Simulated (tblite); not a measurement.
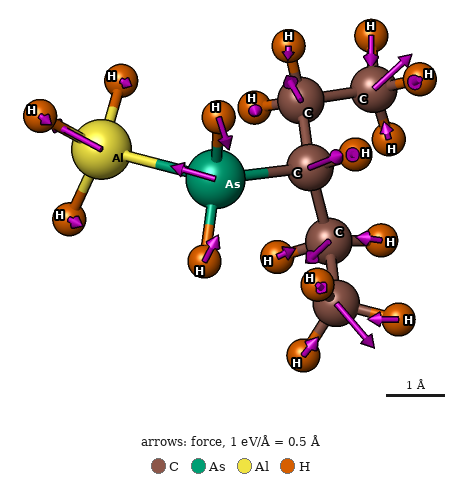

Starting geometry of C5H16AlAs with the computed forces as purple arrows. The picture is a ball-and-stick view, seen at a tilt.

The calculation used GFN2-xTB geometry optimisation, gas phase in tblite 0.8.0. 

Q: Is this structure relaxed? If not, where do the atoms go?

A: It isn't relaxed: the largest force vector, on the Al atom, is 2.51 eV/Å. The final displacements have little in common with the starting forces (cosine between the two patterns 0.20). The energy falls by 165.3 kJ/mol in 186 geometry steps. The atom that moves furthest after the best rigid fit is an H atom (1.48 Å). By element the largest moves are H 1.48 Å, C 0.32 Å, As 0.20 Å, Al 0.19 Å. Some distances before and after: Al–As 2.441 → 2.600 Å, As–H 1.577 → 1.493 Å, As–H 1.554 → 1.506 Å, C–C 1.492 → 1.532 Å. Among the angles between lasting bonds that change: Al–As–H 106.4° → 152.0°, H–As–H 113.0° → 90.3°, As–Al–H 114.2° → 97.3°. Among other motions, groups turn about Al–As by about 55°, C–C by about 50°.

Time and hardware: the GFN2-xTB geometry optimisation behind this (23 atoms in its input) took 3 s on one thread of Arm Neoverse N1, with a peak memory of 0.18 GiB. The host was shared with other jobs.
